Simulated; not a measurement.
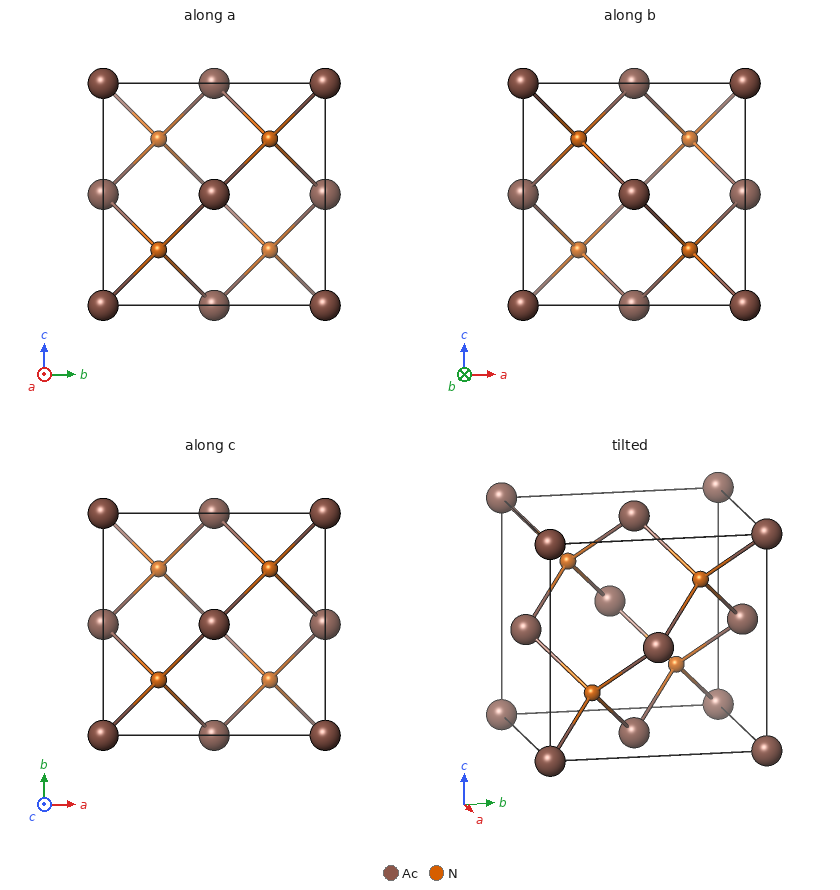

The figure gives a ball-and-stick picture of the atoms, viewed along the a axis, along the b axis, along the c axis and slightly off an axis. The frame is the conventional unit cell; atoms at its boundary are shown with their periodic copies.

Lattice parameters: a = 6.1045 Å, b = 6.1045 Å, c = 6.1045 Å, α = 90.000°, β = 90.000°, γ = 90.000°.

Question: Put the structure into a CIF with its space group and independent sites.

Answer:
```cif
data_structure
_symmetry_space_group_name_H-M 'F -4 3 m'
_symmetry_Int_Tables_number 216
_cell_length_a 6.1045
_cell_length_b 6.1045
_cell_length_c 6.1045
_cell_angle_alpha 90.000
_cell_angle_beta 90.000
_cell_angle_gamma 90.000
_cell_volume 227.48
loop_
_atom_site_label
_atom_site_type_symbol
_atom_site_symmetry_multiplicity
_atom_site_Wyckoff_symbol
_atom_site_fract_x
_atom_site_fract_y
_atom_site_fract_z
_atom_site_occupancy
Ac1 Ac 4 a 0.0000 0.0000 0.0000 1
N1 N 4 d 0.2500 0.2500 0.7500 1
```

Provenance: a structure type filled with these elements by a generator (whether the compound takes this form wasn't checked). Earlier steps of the study may have refined or changed the cell and positions. A calculation with the program used it as input.

At this level of theory the cell isn't at rest (stretched, at -8 GPa), so its distances can differ from those at equilibrium, the more so the softer the solid.

Run time: the PBE single point behind this (2 atoms in its input) needed 2.4 s of wall time on 2 threads of Arm Neoverse V1, with a peak memory of 0.42 GiB. Command: `dft run input.yaml --threads 2 --pin off --max-ram 5632MiB --backend cpu --events-out ev --progress --plain --runs-dir out`. The host was shared with other jobs. The program was a development build.
